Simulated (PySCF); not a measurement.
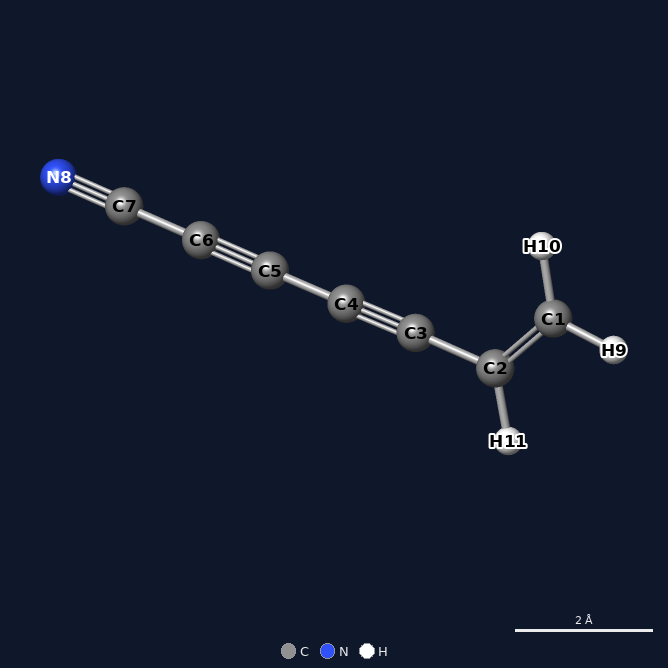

Orthographic view with a scale bar. The geometry was computed by an optimisation with PBE0-D3(BJ)/def2-SVP. No frequency run is at hand to confirm it as a minimum.

Write Cartesian coordinates in Å in the frame of the picture: x to the right, y up, z towards the viewer, origin at the mean of the atomic positions.

```xyz
11
C7H3N
C    2.61  -0.33   1.58
C    1.76  -1.06   0.84
C    0.59  -0.54   0.24
C   -0.42  -0.11  -0.30
C   -1.55   0.37  -0.88
C   -2.56   0.82  -1.41
C   -3.69   1.32  -2.00
N   -4.65   1.74  -2.50
H    3.50  -0.79   2.02
H    2.45   0.73   1.76
H    1.95  -2.13   0.68
```

The PBE0-D3(BJ)/def2-SVP geometry optimisation behind this (11 atoms in its input) took 23 s (wall time) on one thread (processor not recorded).
